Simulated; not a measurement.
**Single-point calculation of NiGe**

NiGe (Fm-3m, 2 atoms in the cell), computed with DFT, PBE, plane waves, PAW, no spin polarisation.

The structure was made by a generator, so it may or may not be a known phase. Some settings of this run were made unusual or wrong on purpose. Figures and captions count atoms from 1; the log counts them from 0 in places.

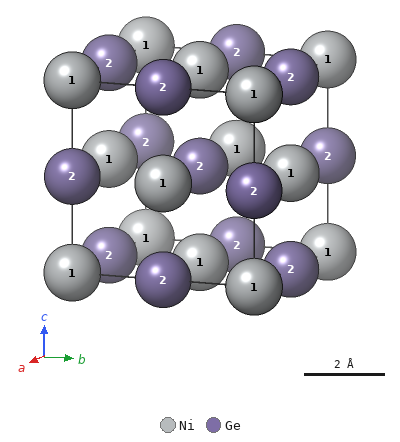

*The structure (spheres-only view of the cell 4 times as large as that of the calculation, set on its symmetry axes, seen slightly off an axis; atoms are numbered from 1 in the order of the input). An atom can appear more than once, as a periodic image.*

## Input file
```yaml
crystal:
  lattice:
    - [0.0, 2.4519308618, 2.4519308618]
    - [2.4519308618, 0.0, 2.4519308618]
    - [2.4519308618, 2.4519308618, 0.0]
  atoms:
    - { symbol: Ni, position: [0.0, 0.0, 0.0] }
    - { symbol: Ge, position: [0.5, 0.5, 0.5] }
basis:
  ecutwfc: 420
kpoints:
  mp_grid: { grid: [1, 1, 1] }
hamiltonian:
  xc: pbe
scf:
  occupations: { method: gaussian, width: 0.1 }
  max_iter: 60
output:
  forces: true
  eigenvalues: true
  stress: true
```

Hardware: 1 thread of Arm Neoverse V1, 24 GiB of memory available, shared host.

Run as:
```bash
dft run input.yaml --threads 1 --pin off --max-ram 2560MiB --backend cpu --events-out ev --progress --plain --runs-dir out
```

## The program's output
```
Engine: dft, aarch64-unknown-linux-gnu
Pseudopotentials: kind: paw
Pseudopotential: Ni, paw, valence charge 18, recommended cutoff 420 eV (normal), Ni.paw
Pseudopotential: Ge, paw, valence charge 14, recommended cutoff 420 eV (normal), Ge.paw
Functional definition: PBE
  parameter kappa = 0.804
  parameter beta = 0.06672455060314922
  exchange = pbe_x(kappa = kappa, mu = beta*pi^2/3)
  correlation = pbe_c(beta = beta)
Crystal: 2 atoms, lattice volume = 29.482 Å³
Basis set: ecut = 420 eV, 561 PW (Γ), exchange–correlation on 48×48×48 points (8 copies of the dense FFT grid, shifted against one another)
Bands: 20, of which v1, the nominal top of the filled ones, is band 16 counted from 1 (15 counted from 0)
Symmetry: 48 space group operations
Space group: Fm-3m (ITA 225), of the structure as read, at distance tolerance 3.1e-5 Å
k-points: 1
Non-local potential: Ni, projectors of the file, l = 0: 3, l = 1: 2, l = 2: 3, l = 3: 1
Non-local potential: Ge, projectors of the file, l = 0: 2, l = 1: 2, l = 2: 3, l = 3: 1
PAW form: soft (Blöchl's): semilocal exchange-correlation on the pseudo side does not see the compensation charge
PAW one-centre angular grid: Ni, 590 points (default); XC on 64 Gauss nodes
PAW one-centre angular grid: Ge, 590 points (default); XC on 64 Gauss nodes
Initial density: superposition of atomic densities (neutral atoms: chi_scale 0, normalization atom), corrected by the library's trained network
Initial wavefunctions: pseudopotential atomic-orbital guess
Functional: x = pbe(κ = 0.804, μ = 0.2195149727645171), c = pbe(β = 0.06672455060314922)
SCF iter   1: F=—  HF=-10125.608633 eV  |F-HF|=—  |Δ(HF+E_count)|=         —  Δρ=1.32e-1  dr2=3.90e0  ethr=1.77e-3  ⟨swp⟩=3.0  Hψ=76  notcnv=0
preconditioner: auto → none  [insulator: Δε(μ)=5.764 eV  Ē_g=19.622 eV  σ=0.100 eV  W_gap=0.67  n_scr=14 (ndim 8)  ℏωp=33.5 eV  f_vac=0.000  D(μ)=30.85/eV (n_scr^D=1290)  ε∞_Penn≈3.9]
SCF iter   2: F=—  HF=-10126.928421 eV  |F-HF|=—  |Δ(HF+E_count)|=    1.32e0  Δρ=2.66e-1  dr2=1.26e1  ethr=1.77e-3  ⟨swp⟩=3.0  Hψ=49  notcnv=0  recentre
SCF iter   3: F=—  HF=-10124.992996 eV  |F-HF|=—  |Δ(HF+E_count)|=    1.94e0  Δρ=4.56e-2  dr2=4.85e-1  ethr=1.77e-3  ⟨swp⟩=4.0  Hψ=54  notcnv=0
SCF iter   4: F=—  HF=-10124.932296 eV  |F-HF|=—  |Δ(HF+E_count)|=   6.07e-2  Δρ=1.95e-2  dr2=8.97e-2  ethr=1.52e-3  ⟨swp⟩=2.0  Hψ=30  notcnv=0
SCF iter   5: F=—  HF=-10124.919779 eV  |F-HF|=—  |Δ(HF+E_count)|=   1.25e-2  Δρ=7.91e-3  dr2=1.45e-2  ethr=2.80e-4  ⟨swp⟩=2.0  Hψ=25  notcnv=0
SCF iter   6: F=—  HF=-10124.917625 eV  |F-HF|=—  |Δ(HF+E_count)|=   2.15e-3  Δρ=6.74e-4  dr2=1.04e-4  ethr=4.55e-5  ⟨swp⟩=2.0  Hψ=25  notcnv=0
SCF iter   7: F=—  HF=-10124.917598 eV  |F-HF|=—  |Δ(HF+E_count)|=   2.72e-5  Δρ=3.21e-4  dr2=2.44e-5  ethr=3.25e-7  ⟨swp⟩=2.0  Hψ=34  notcnv=0
SCF iter   8: F=—  HF=-10124.917604 eV  |F-HF|=—  |Δ(HF+E_count)|=   6.18e-6  Δρ=2.27e-5  dr2=1.27e-7  ethr=7.63e-8  ⟨swp⟩=2.0  Hψ=26  notcnv=0
SCF iter   9: F=-10124.917604 eV  HF=-10124.917604 eV  |F-HF|=1.95e-9  |Δ(HF+E_count)|=   9.44e-8  Δρ=3.42e-6  dr2=2.57e-9  ethr=3.13e-10  ⟨swp⟩=5.0  Hψ=95  notcnv=0
SCF 1 converged in 9 iterations: F = -10124.917604 eV  dr2 = 2.57e-9
  greatest PAW one-centre occupation: 1.002 electrons in one spin orbital (limit 2), on the Ni atom at site 0 (counted from 0), in its partial waves of l = 1
```

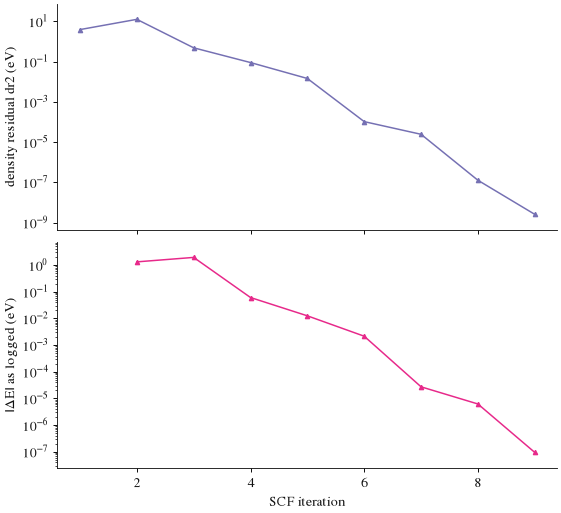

*Convergence of the self-consistent field: density residual dr2 and size of the energy change against the SCF iteration.*

The residual comes down, with one marked jump up, by a factor of about 3, at step 2.

```
SCF converged after 9 iterations
Free energy (F): -10124.917604 eV
Harris-Foulkes:  -10124.917604 eV  (|F-HF|=1.95e-9)
Internal energy: -10124.763342 eV  (E = F + TS)
E sigma→0 (E₀):  -10124.840473 eV
Entropy (-TS):   -0.154262 eV (-77.131 meV/atom)
Fermi energy:    17.442647 eV
--- Per-component energies (eV) ---
  E_band       = -395.891802
  E_kinetic    = 416.894139
  E_local      = -6121.291614  (includes V_loc(G=0)·N_el)
  E_nonlocal   = 1074.589753
  E_hartree    = 2643.189392
  E_xc         = -159.143705
  E_vxc        = -172.590710  (∫ρ·V_xc dr)
  E_paw        = -3672.268439  (= ΣΔE_a)
  E_vpaw       = -879.869549  (= ΣTr[D̂ρ^β])
  E_aug_tail   = 0.000789  (compensation charges beyond the density's cutoff)
  E_ewald      = -4306.733656
  E_smearing   = -0.154262  (= −TS)
  E_closure    = 0.000000  (closes the sum)
  Σ components = -10124.917604   (vs F -10124.917604, Δ=0.00e0)
--- Forces (eV/Å), atoms counted from 1 ---
  atom   1  Ni     0.00000000     0.00000000     0.00000000
  atom   2  Ge    -0.00000000     0.00000000    -0.00000000
  max |Σ_I F_I| component: 1.49e-23 eV/Å
--- Stress (GPa, compression-positive) ---
       30.302197       0.000000       0.000000
       -0.000000      30.302197      -0.000000
        0.000000      -0.000000      30.302197
  P = ⅓ Tr σ = 30.3022 GPa (303.022 kbar)
--- Band table (eV) ---
  k-point 0: bands = ["-87.1903", "-47.6680", "-47.6680", "-47.6680", "-10.7464", "-10.7464", "-10.7407", "-10.7407", "-10.7407", "1.6175", "13.2706", "13.2706", "13.2706", "13.5304", "13.5304", "17.4731", "17.4731", "17.4731", "23.5462", "25.2206"]
```

## Outcome

- outcome: converged
- space group (tolerance 0.01 Å): Fm-3m (225)
- electrons treated: 32
- free energy: −10124.9176 eV
- Fermi energy: 17.443 eV
- gap on the k-point mesh: none (metallic)
- pressure: 30.30 GPa
- largest force (length of the vector): under 0.001 eV/Å
- wall time: 0.55 s
- peak memory: 0.26 GiB

## What went wrong

The input was spoiled on purpose: one k-point for a small cell (`kpoints.mp_grid.grid`). One point cannot sample the zone of a small cell. The run converged all the same; its numbers are those of the faulty input and shouldn't be used.
